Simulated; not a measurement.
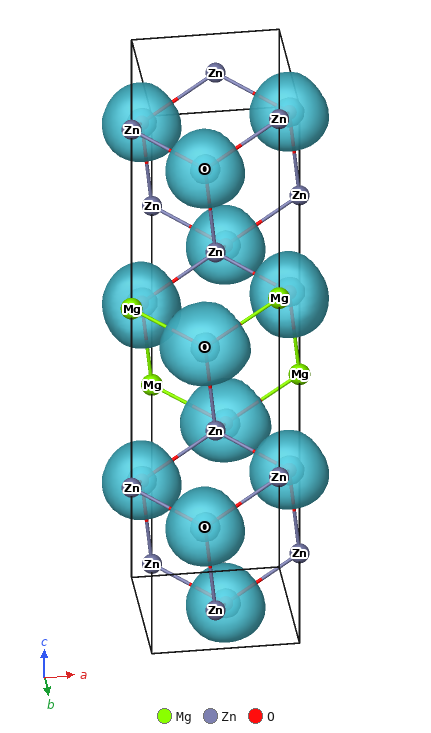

*MgZn5O6. Isosurface of the electron localisation function at 0.65 (cyan), seen at an oblique angle. Core shells and regions of very low density are left out. Sticks mark near contacts.*

Space group P-4m2; a structure generated by program, which may or may not match a known phase.

Method: DFT PBE, scalar-relativistic, plane waves, PAW.

In a PAW calculation such maps are meaningful between the atoms, not at the nuclei.

```xyz
12
Lattice="3.2709 0.0000 0.0000 0.0000 3.2709 0.0000 0.0000 0.0000 13.7852" Properties=species:S:1:pos:R:3 pbc="T T T"
Mg    0.0000    0.0000    6.8926
Zn    0.0000    0.0000   11.4817
Zn    1.6354    1.6354    0.0000
Zn    0.0000    0.0000    2.3035
Zn    1.6354    1.6354    4.6085
Zn    1.6354    1.6354    9.1766
O     1.6354    0.0000    1.1518
O     0.0000    1.6354    3.4548
O     1.6354    0.0000    5.7676
O     0.0000    1.6354    8.0176
O     1.6354    0.0000   10.3303
O     0.0000    1.6354   12.6334
```

> Describe the localisation domains.

At this value the surface marks out six regions wrapped around O (the valence shell of each), counted in one cell of 12 atoms. Regions shared between cells count once.

Values along some short contacts:
Mg–O (1.99 Å): the ELF peaks at about 0.85 in the valence shell of O, 0.7 Å from its nucleus, and is about 0.35 at the midpoint (a largely ionic contact). Zn–O (2.00 Å): the ELF peaks at about 0.85 in the valence shell of O, 0.6 Å from its nucleus, and is about 0.25 at the midpoint (no localised pair shows between them).

Timing: the PBE cell relaxation behind this (12 atoms in its input) took 13 s on 4 threads of Intel Xeon 6975P-C (Granite Rapids), with a peak memory of 0.68 GiB. Command: `dft run input.yaml --threads 4 --pin off --max-ram 8192MiB --backend cpu --events-out ev --progress --plain --runs-dir out`. The host was shared, and the program was a development build.
